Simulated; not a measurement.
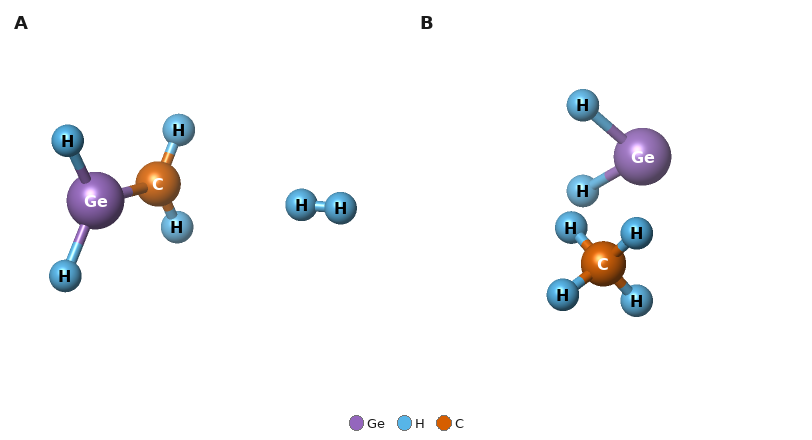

2 stationary structures of one formula. Geometries: PBE0-D4/def2-TZVP. Electronic energies: CCSD(T)/CBS (MP2 limit from def2-TZVPP and def2-QZVPP plus CCSD(T) − MP2), without zero-point energy. Each is one conformer, not always the lowest.

Which is lowest in energy, and by how much?

Answer. B is lowest (Cs, a saddle point of order 1); A lies 89.1 kJ/mol above it (Cs).

Give E(B) − E(A) in kJ/mol at these levels too: PBE0-D4/def2-TZVP; PBE-D4/def2-TZVPP; B97M-V/def2-TZVPP; RHF-CCSD(T) (frozen core)/def2-TZVPP; r2SCAN0-D4/def2-TZVPP; CCSD(T)/CBS (MP2 limit from def2-TZVPP and def2-QZVPP plus CCSD(T) − MP2); ωB97X-V/def2-TZVPP; BHLYP-D4/def2-TZVPP.

```
                                                                    level  E(B) − E(A) (kJ/mol)
                                                        PBE0-D4/def2-TZVP                −107.0
                                                        PBE-D4/def2-TZVPP                −100.0
                                                        B97M-V/def2-TZVPP                −105.5
                                     RHF-CCSD(T) (frozen core)/def2-TZVPP                 −86.6
                                                    r2SCAN0-D4/def2-TZVPP                −105.3
CCSD(T)/CBS (MP2 limit from def2-TZVPP and def2-QZVPP plus CCSD(T) − MP2)                 −89.1
                                                       ωB97X-V/def2-TZVPP                −109.5
                                                      BHLYP-D4/def2-TZVPP                −121.5
```

Wall times with 8 atoms in the input, where recorded: PBE-D4/def2-TZVPP (2 runs), 1.4 to 1.5 s each; BHLYP-D4/def2-TZVPP (2 runs), 2.1 to 3 s each; r2SCAN0-D4/def2-TZVPP (2 runs), 3.5 to 4.3 s each; wB97X-V/def2-TZVPP (2 runs), 6 to 6.5 s each; B97M-V/def2-TZVPP (2 runs), 7 to 8 s each; CCSD(T)/def2-TZVPP (2 runs), 32 to 34 s each; PBE0-D4/def2-TZVP vibrational analysis (2 runs), 54 to 56 s each. They ran on 2 threads (processor not recorded). This isn't a like-for-like benchmark. The program was a development build.
